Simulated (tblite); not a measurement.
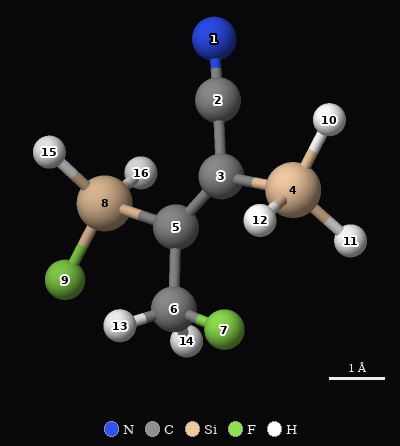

**Figure 1.** The structure as given in the input (ball-and-stick view, seen at a tilt; atoms are numbered from 1 in the order of the input).

**Geometry relaxation, with input and output: C$_{4}$H$_{7}$F$_{2}$NSi$_{2}$**

The run: geometry relaxation of C$_{4}$H$_{7}$F$_{2}$NSi$_{2}$. Method and program: GFN2-xTB geometry optimisation, gas phase (tblite 0.8.0).

It belongs to a series of runs on one base structure; here: H on C replaced by CH2F.

## Input
```
{"job": {"kind": "relax", "xc": "GFN2-xTB", "basis": "xTB"}, "charge": 0, "multiplicity": 1}
N      0.888500     2.907700     1.080300
C      0.780100     1.787200     0.818900
C      0.619600     0.403700     0.484200
Si     1.978900    -0.568300     1.237600
C     -0.419900    -0.033900    -0.283500
C     -0.707600    -1.455600    -0.723500
F      0.220100    -2.329500    -0.245300
Si    -1.742400     1.123600    -0.997300
F     -2.744000     0.180000    -1.835400
H      2.898500     0.292800     2.022100
H      2.774100    -1.247600     0.185800
H      1.416300    -1.582400     2.188700
H     -1.681200    -1.792500    -0.340600
H     -0.680200    -1.550900    -1.814600
H     -2.490300     1.772600     0.110900
H     -1.118100     2.102100    -1.899800
```

The first line tells a small driver script what to run in tblite; the rest is the geometry in Å.

Machine: 1 CPU thread, shared host.

Command:
```bash
OMP_NUM_THREADS=1 python <driver script> task.json out
```

## Output
```
step      E/eV     max force
  0    -761.17018    2.514
  1    -761.30292    1.757
  2    -761.30645    3.418
  3    -761.36952    0.624
  4    -761.38597    0.693
  5    -761.40366    0.510
  6    -761.41571    0.214
  7    -761.42040    0.229
  8    -761.42591    0.236
  9    -761.43013    0.174
 10    -761.43448    0.181
 11    -761.43711    0.126
 12    -761.43899    0.106
 13    -761.44053    0.107
 14    -761.44194    0.093
 15    -761.44301    0.081
 16    -761.44386    0.079
 17    -761.44469    0.074
 18    -761.44546    0.069
 19    -761.44603    0.055
 20    -761.44641    0.045
 21    -761.44668    0.037
 22    -761.44689    0.033
 23    -761.44702    0.030
 24    -761.44708    0.017
 25    -761.44714    0.018
 26    -761.44720    0.021
 27    -761.44727    0.022
 28    -761.44732    0.020
 29    -761.44737    0.024
 30    -761.44741    0.030
 31    -761.44745    0.027
 32    -761.44749    0.015
 33    -761.44751    0.013
 34    -761.44753    0.011
 35    -761.44754    0.012
 36    -761.44755    0.008
```

## Trajectory as extended XYZ (Å, eV, eV/Å), 7 of the 37 frames kept, from step=0 to step=36
```
16
Properties=species:S:1:pos:R:3:forces:R:3 step=0 energy=-761.17018
N     0.8885    2.9077    1.0803    0.0330  -1.0250  -0.1620
C     0.7801    1.7872    0.8189   -0.6800   0.1190  -0.4030
C     0.6196    0.4037    0.4842   -1.4800   0.9320  -0.8490
Si    1.9789   -0.5683    1.2376    1.5120  -1.7350   1.0110
C    -0.4199   -0.0339   -0.2835    0.0780   0.3730   0.0230
C    -0.7076   -1.4556   -0.7235    0.5410   0.4950   0.5740
F     0.2201   -2.3295   -0.2453    0.3460  -0.4010   0.1910
Si   -1.7424    1.1236   -0.9973    0.2050   0.8870   0.5620
F    -2.7440    0.1800   -1.8354    0.0230   0.1060   0.0290
H     2.8985    0.2928    2.0221   -0.3070  -0.0610  -0.2470
H     2.7741   -1.2476    0.1858   -0.2440   0.2230   0.1940
H     1.4163   -1.5824    2.1887    0.1350   0.4380  -0.4000
H    -1.6812   -1.7925   -0.3406    0.0580   0.1390  -0.0890
H    -0.6802   -1.5509   -1.8146   -0.0970   0.1550   0.0120
H    -2.4903    1.7726    0.1109    0.1310  -0.3450  -0.5020
H    -1.1181    2.1021   -1.8998   -0.2530  -0.3020   0.0550
16
Properties=species:S:1:pos:R:3:forces:R:3 step=6 energy=-761.41571
N     0.8947    2.8594    1.0753   -0.1190  -0.0700  -0.0910
C     0.7045    1.7678    0.7677    0.1410  -0.1150   0.0760
C     0.6008    0.3948    0.4708   -0.0190   0.1610   0.0160
Si    2.0138   -0.6259    1.2597   -0.0320  -0.0960  -0.0100
C    -0.4250   -0.0203   -0.2914   -0.0330  -0.1280  -0.0360
C    -0.6697   -1.4388   -0.6936    0.0190   0.0040   0.0210
F     0.2514   -2.3404   -0.2219    0.0790   0.1050   0.0690
Si   -1.7289    1.1689   -0.9755    0.1560   0.0470   0.1380
F    -2.7250    0.2185   -1.8150   -0.0650   0.0310  -0.0350
H     2.8762    0.2966    2.0048   -0.0740   0.0170  -0.0560
H     2.7709   -1.2462    0.1776   -0.0080  -0.0210  -0.0220
H     1.4082   -1.5802    2.1841   -0.0160  -0.0170  -0.0190
H    -1.6533   -1.7681   -0.3431   -0.0260  -0.0250   0.1400
H    -0.6785   -1.5258   -1.7847    0.1210   0.0060  -0.0870
H    -2.5094    1.7571    0.0919   -0.1170   0.0220   0.0350
H    -1.1381    2.0916   -1.9183   -0.0060   0.0780  -0.1390
16
Properties=species:S:1:pos:R:3:forces:R:3 step=12 energy=-761.43899
N     0.8629    2.8515    1.0528   -0.0160   0.0090  -0.0090
C     0.7203    1.7457    0.7752   -0.0480  -0.0220  -0.0340
C     0.6037    0.3794    0.4716    0.0260   0.0730   0.0310
Si    2.0063   -0.6541    1.2517   -0.0240  -0.0130  -0.0210
C    -0.4268   -0.0205   -0.2918    0.0060   0.0390   0.0040
C    -0.6608   -1.4416   -0.6878    0.0470   0.0820   0.0490
F     0.2828   -2.3106   -0.1954    0.0020   0.0330   0.0060
Si   -1.7130    1.1965   -0.9619   -0.0170  -0.0020  -0.0100
F    -2.7216    0.2566   -1.8046   -0.0510  -0.0220  -0.0420
H     2.8451    0.2999    1.9814   -0.0040  -0.0060  -0.0020
H     2.7687   -1.2571    0.1666    0.0210  -0.0560  -0.0260
H     1.3974   -1.5949    2.1824   -0.0060  -0.0630   0.0170
H    -1.6374   -1.7742   -0.3124    0.0620  -0.0480  -0.0630
H    -0.6440   -1.5276   -1.7822   -0.0250  -0.0720   0.0690
H    -2.5398    1.7582    0.0908    0.0250   0.0360   0.0030
H    -1.1513    2.1018   -1.9478    0.0030   0.0290   0.0280
16
Properties=species:S:1:pos:R:3:forces:R:3 step=18 energy=-761.44546
N     0.8446    2.8608    1.0424   -0.0010   0.0320   0.0060
C     0.7164    1.7511    0.7741   -0.0240   0.0090  -0.0150
C     0.6047    0.3857    0.4737   -0.0050  -0.0330  -0.0100
Si    1.9995   -0.6721    1.2445   -0.0130   0.0380  -0.0150
C    -0.4270   -0.0108   -0.2913   -0.0180   0.0130  -0.0080
C    -0.6479   -1.4348   -0.6777   -0.0050  -0.0390  -0.0130
F     0.3052   -2.2880   -0.1765    0.0160  -0.0120   0.0110
Si   -1.7186    1.2006   -0.9650   -0.0360   0.0280  -0.0310
F    -2.7336    0.2656   -1.8120    0.0360   0.0290   0.0290
H     2.8320    0.2923    1.9710    0.0050  -0.0370   0.0000
H     2.7689   -1.2791    0.1616   -0.0260  -0.0080   0.0250
H     1.3965   -1.6174    2.1795    0.0120  -0.0030  -0.0260
H    -1.6193   -1.7887   -0.3132    0.0030   0.0070   0.0430
H    -0.6356   -1.5457   -1.7683    0.0370   0.0150  -0.0120
H    -2.5389    1.7730    0.0908    0.0420  -0.0080  -0.0390
H    -1.1547    2.1165   -1.9450   -0.0230  -0.0310   0.0570
16
Properties=species:S:1:pos:R:3:forces:R:3 step=24 energy=-761.44708
N     0.8380    2.8654    1.0392   -0.0090   0.0050  -0.0040
C     0.7090    1.7559    0.7699   -0.0010   0.0100   0.0010
C     0.6004    0.3894    0.4710    0.0040  -0.0050   0.0010
Si    1.9931   -0.6705    1.2400    0.0130  -0.0030   0.0080
C    -0.4300   -0.0104   -0.2935    0.0060  -0.0050   0.0020
C    -0.6438   -1.4370   -0.6756    0.0030  -0.0120   0.0000
F     0.3130   -2.2840   -0.1701    0.0050  -0.0100   0.0000
Si   -1.7204    1.2011   -0.9664   -0.0030   0.0060  -0.0020
F    -2.7347    0.2689   -1.8127    0.0000  -0.0020   0.0000
H     2.8327    0.2824    1.9702    0.0080  -0.0020   0.0050
H     2.7625   -1.2881    0.1647   -0.0140   0.0050  -0.0090
H     1.3988   -1.6240    2.1711   -0.0130   0.0050  -0.0080
H    -1.6124   -1.7922   -0.3046   -0.0010  -0.0030  -0.0020
H    -0.6251   -1.5486   -1.7661   -0.0010  -0.0040   0.0010
H    -2.5322    1.7798    0.0880   -0.0050   0.0060   0.0140
H    -1.1566    2.1209   -1.9367    0.0100   0.0100  -0.0080
16
Properties=species:S:1:pos:R:3:forces:R:3 step=30 energy=-761.44741
N     0.8313    2.8683    1.0359   -0.0080  -0.0040  -0.0060
C     0.7064    1.7578    0.7683    0.0010   0.0040   0.0020
C     0.6010    0.3903    0.4712   -0.0040   0.0060  -0.0020
Si    1.9942   -0.6689    1.2408   -0.0060  -0.0060  -0.0020
C    -0.4291   -0.0115   -0.2933    0.0040  -0.0080   0.0010
C    -0.6415   -1.4397   -0.6743   -0.0010   0.0080   0.0000
F     0.3152   -2.2879   -0.1694   -0.0050   0.0120   0.0000
Si   -1.7197    1.2033   -0.9658    0.0200  -0.0190   0.0130
F    -2.7337    0.2704   -1.8116   -0.0020   0.0030  -0.0010
H     2.8378    0.2791    1.9732    0.0000  -0.0060  -0.0020
H     2.7551   -1.2879    0.1605    0.0010   0.0070  -0.0040
H     1.3923   -1.6234    2.1662   -0.0030   0.0070   0.0020
H    -1.6101   -1.7951   -0.3032    0.0030   0.0000  -0.0040
H    -0.6224   -1.5518   -1.7648   -0.0040  -0.0010   0.0030
H    -2.5304    1.7821    0.0906    0.0040  -0.0020  -0.0010
H    -1.1540    2.1237   -1.9358    0.0010  -0.0010   0.0020
16
Properties=species:S:1:pos:R:3:forces:R:3 step=36 energy=-761.44755
N     0.8257    2.8703    1.0329   -0.0040   0.0010  -0.0020
C     0.7046    1.7589    0.7674    0.0000  -0.0040  -0.0010
C     0.6017    0.3909    0.4717   -0.0020   0.0020  -0.0010
Si    1.9936   -0.6695    1.2403   -0.0040   0.0010  -0.0030
C    -0.4275   -0.0127   -0.2927   -0.0050   0.0040  -0.0020
C    -0.6407   -1.4402   -0.6739    0.0020   0.0000   0.0010
F     0.3160   -2.2876   -0.1686    0.0020  -0.0050   0.0000
Si   -1.7168    1.2019   -0.9641   -0.0050   0.0060  -0.0030
F    -2.7331    0.2722   -1.8109    0.0010   0.0000   0.0010
H     2.8396    0.2751    1.9736    0.0030   0.0010   0.0020
H     2.7523   -1.2854    0.1572    0.0060  -0.0010  -0.0040
H     1.3878   -1.6211    2.1653   -0.0020  -0.0030   0.0070
H    -1.6092   -1.7961   -0.3033   -0.0020   0.0030   0.0020
H    -0.6223   -1.5531   -1.7643    0.0010   0.0030  -0.0010
H    -2.5274    1.7820    0.0916    0.0050  -0.0030   0.0020
H    -1.1519    2.1234   -1.9336    0.0040  -0.0040   0.0030
```

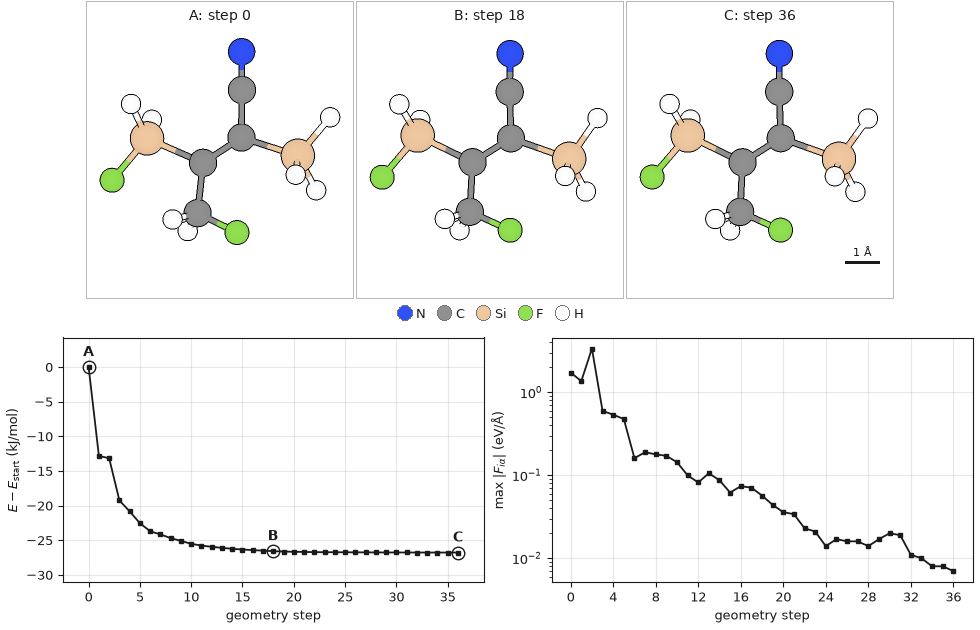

**Figure 2.** Frames of the relaxation (ball-and-stick view, seen at a tilt) above the curves, on which the letters mark them (steps are counted from 0).

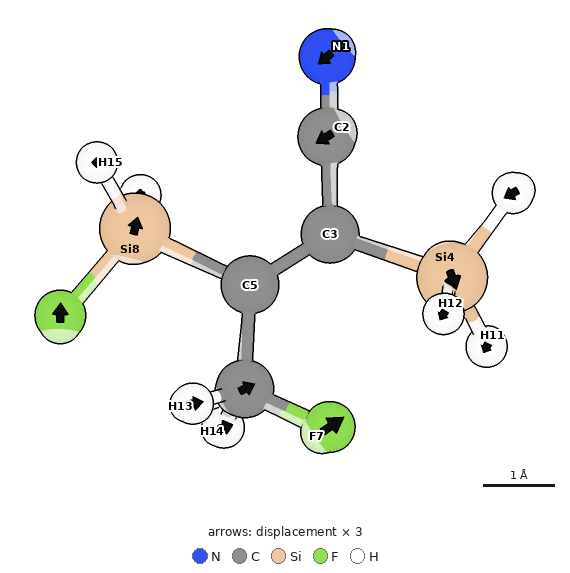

**Figure 3.** Start (faint) and end (solid) with the displacements as black arrows, magnified 3 times (ball-and-stick view, seen at a tilt). The two geometries are laid on each other by the best rigid fit. F7 moves most after the best rigid fit: 0.13 Å. By element the largest moves are F 0.13 Å, Si 0.10 Å, C 0.10 Å, N 0.09 Å, H 0.08 Å. Among the contacts that change: C3–Si4 1.833 → 1.911 Å, Si4–H12 1.500 → 1.459 Å, Si8–H15 1.486 → 1.452 Å, C2–C3 1.432 → 1.403 Å. Among the angles that change: C3–Si4–H10 111.7° → 105.3°, C6–C5–Si8 109.3° → 115.2°, C3–C5–C6 127.5° → 122.8°. After 36 geometry steps the energy has fallen by 26.8 kJ/mol. Largest force component: 1.7 eV/Å at the start, 0.007 eV/Å at the end. (Atoms are counted from 1 in the order of the input.)

## Summary

- outcome: converged
- total energy: −761.4476 eV
- peak memory: 0.18 GiB

The GFN2-xTB geometry optimisation behind this (16 atoms in its input) took 0.49 s of wall time on one thread of Arm Neoverse N1. The machine was shared, so the time is rough.
